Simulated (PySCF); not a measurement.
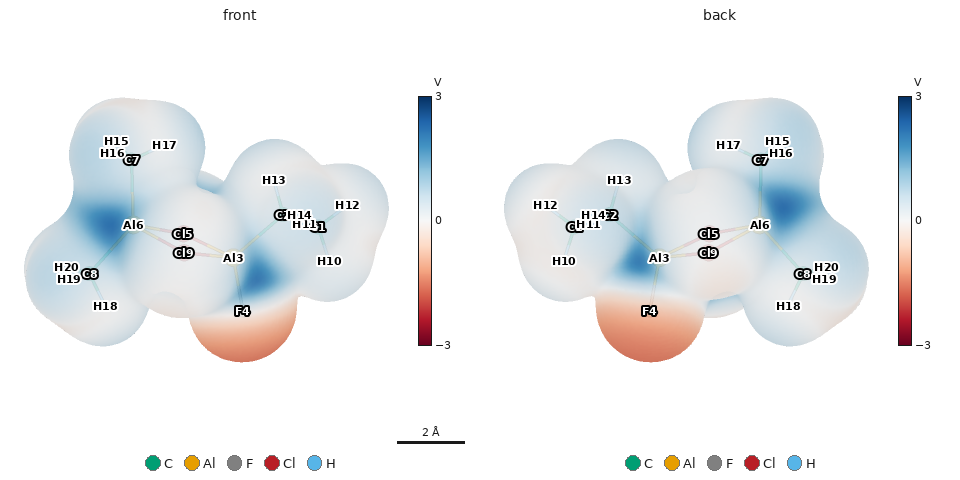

The picture shows: C$_{4}$H$_{11}$Al$_{2}$Cl$_{2}$F (SMILES C[CH2][Al-]1([F])[Cl+][Al-]([CH3])([CH3])[Cl+]1). The molecular electrostatic potential painted on the density surface at 0.002 e/bohr³, seen from the front and from behind; the colour scale runs from red (negative) to blue (positive).

Geometry: GFN2-xTB.

These are results of PBE0/pcSseg-1, SCF density, gas phase, non-relativistic (PySCF 2.14.0), not measurements.

```xyz
20

C     3.6244    0.2481   -0.6787
C     2.4660    0.5302    0.2926
Al    1.0786   -0.8627    0.0087
F     1.5001   -2.4326   -0.3046
Cl   -0.3484   -0.2259   -1.5466
Al   -1.9980   -0.0887   -0.0435
C    -2.2106    1.8458    0.3506
C    -3.1819   -1.6352   -0.4246
Cl   -0.5314   -0.8434    1.4875
H     4.0110   -0.7579   -0.5232
H     3.2840    0.3121   -1.7115
H     4.4441    0.9535   -0.5440
H     2.1188    1.5574    0.1313
H     2.8715    0.5254    1.3112
H    -2.6604    2.3850   -0.4889
H    -2.8800    2.0124    1.1999
H    -1.2771    2.3706    0.5874
H    -2.6307   -2.5643   -0.6189
H    -3.8666   -1.8521    0.4016
H    -3.8185   -1.4672   -1.2989
```

Describe the electrostatic potential map.

The most negative region (about −1.5 V) lies over F4, the most positive (about +2.1 V) over Al3 and Al6.

Timing: the PBE0/pcSseg-1 NMR shielding run behind this (20 atoms in its input) took 1.8 min of wall time on one thread of Arm Neoverse N1, with a peak memory of 1.1 GiB. The host was shared, so the time is rough.
